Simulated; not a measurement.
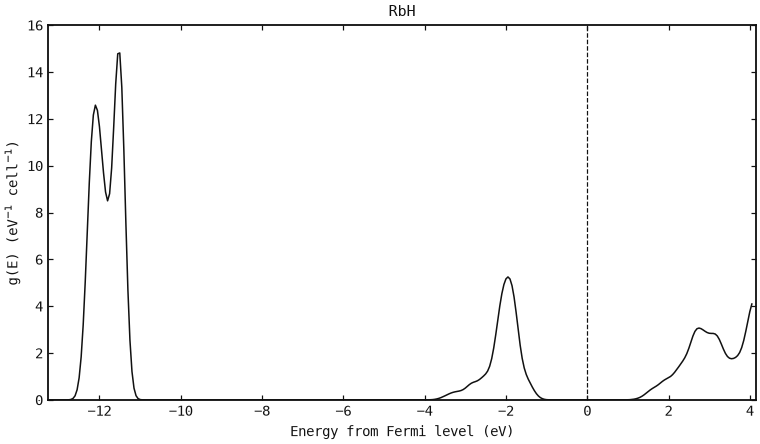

Density of states. Energies are counted from the Fermi level. The curve is built from the levels of the k mesh with Gaussians 0.3 eV wide, which also blur the band edges.

System: RbH, space group C2/m (No. 12), 4 atoms in the cell, InSe-12 type type; a = 7.43 Å, b = 7.43 Å, c = 4.60 Å, α = 128.21°, β = 128.21°, γ = 29.14°.

DFT, PBEsol, plane waves, PAW, no spin polarisation, 8×8×8 k mesh, 420 eV cutoff, Fermi-Dirac smearing of 0.03 eV.

### Is there a gap at the Fermi level, and how wide?

There is a gap; over the k points computed it is 2.49 eV (indirect; the smallest direct gap is 2.68 eV).

### How wide is the upper valence band?

The upper group of valence states starts about 2.4 eV under the valence-band top (which lies at −1.3 eV on this axis), with a gap beneath it; it holds about 4 electrons a cell.

Run time: the PBEsol single point behind this (4 atoms in its input) took 3.8 s of wall time on 2 threads of AMD EPYC 7R13 (Zen 3), with a peak memory of 0.67 GiB. The host was shared with other jobs. The program was a development build.
